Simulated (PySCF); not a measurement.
# Core-level calculation, with input and output: C5H4F2

- system: C5H4F2
- method: delta-SCF UKS PBE, pcX-2 on the ionised atom, pcseg-1 elsewhere, spin-free X2C (PySCF 2.14.0)

Figures and captions count atoms from 1; the log counts them from 0 in places.

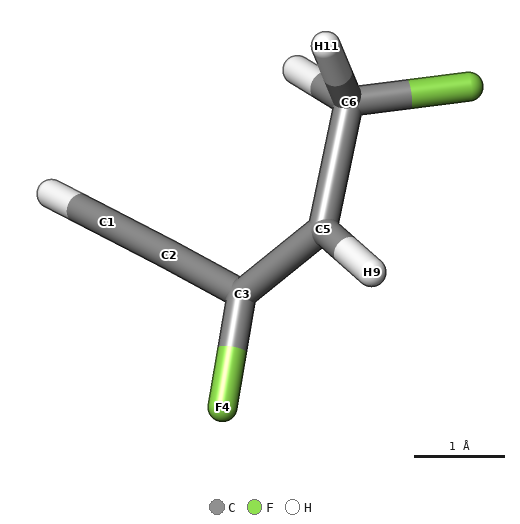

The input geometry (stick view, seen at a tilt; atoms are numbered from 1 in the order of the input).

The input
```
{"job": {"kind": "xps", "xc": "PBE"}, "charge": 0, "multiplicity": 1}
C      2.354873     0.765391    -0.727808
C      1.500444    -0.045931    -0.442393
C      0.508379    -1.015325    -0.108231
F      0.960681    -2.269779    -0.095077
C     -0.778735    -0.766245     0.163853
C     -1.393512     0.587267     0.147823
F     -1.998714     0.855030     1.352425
H      3.114455     1.484392    -0.976362
H     -1.418564    -1.620449     0.403578
H     -0.637422     1.362354    -0.057271
H     -2.167795     0.641363    -0.638726
```

The first line tells a small driver script what to run in PySCF; the rest is the geometry in Å.

Hardware: 1 CPU thread, shared host.

Launch command:
```bash
OMP_NUM_THREADS=1 python <driver script> task.json out
```

Log
```
ground state, core basis on atom 0 (C), 149 functions
  cycle   1  E = -392.18769729  |g| = 6.37e-01
  cycle   2  E = -392.04477781  |g| = 1.08e+00
  cycle   3  E = -392.25232585  |g| = 2.54e-01
  cycle   4  E = -392.26530335  |g| = 1.30e-01
  cycle   5  E = -392.26910229  |g| = 3.84e-02
  cycle   6  E = -392.26941023  |g| = 1.79e-02
  cycle   7  E = -392.26949888  |g| = 4.53e-03
  cycle   8  E = -392.26950244  |g| = 1.28e-03
  cycle   9  E = -392.26950348  |g| = 1.69e-04
  E(ground) = -392.26878163 Eh
hole in C 1s of atom 0
  cycle   1  E = -381.03054003  |g| = 1.52e+00
[... 117 cycles left out ...]
  cycle   2  E = -364.69072631  |g| = 2.70e+00
  cycle   3  E = -366.34557273  |g| = 9.83e-01
  cycle   4  E = -366.69805778  |g| = 6.20e-01
  cycle   5  E = -366.82476996  |g| = 4.10e-01
  cycle   6  E = -366.90041097  |g| = 1.74e-01
  cycle   7  E = -366.91192119  |g| = 9.26e-02
  cycle   8  E = -366.91617452  |g| = 1.29e-02
  cycle   9  E = -366.91621465  |g| = 6.81e-03
  cycle  10  E = -366.91623199  |g| = 1.27e-03
  cycle  11  E = -366.91623217  |g| = 4.32e-04
  E(ion) = -366.91577675 Eh   <S^2> = 0.7551   hole on atom = 1.000   binding energy = 691.200 eV
```

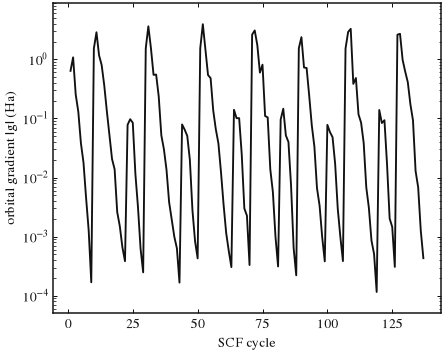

Convergence of the self-consistent field: orbital gradient |g| against the SCF cycle. All cycles printed in the log are drawn one after another.

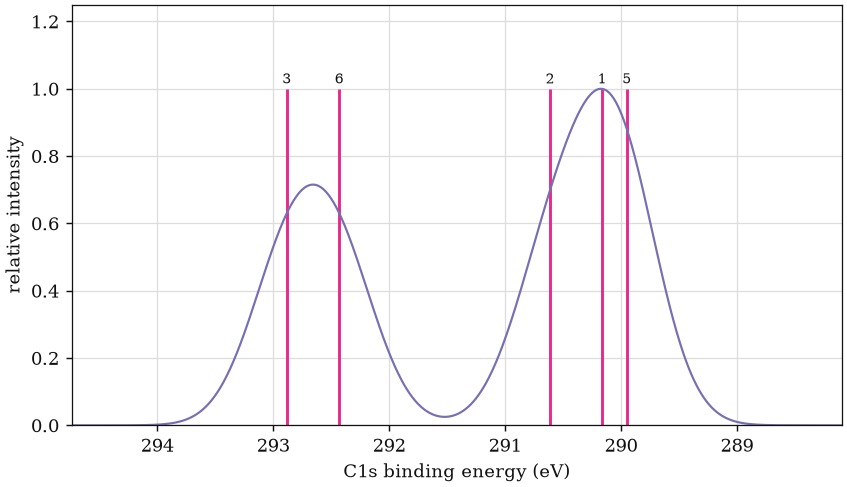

C1s binding energies by ΔSCF of the atoms computed, labelled by atom number, with a Gaussian envelope of 0.8 eV full width. They run from 289.95 eV (atom 5) to 292.88 eV (atom 3).

Key numbers

```tsv
quantity	value
outcome	converged
wall time	26 s
peak memory	0.61 GiB
```

Hardware: one thread of Arm Neoverse V2. The machine was shared with other jobs.
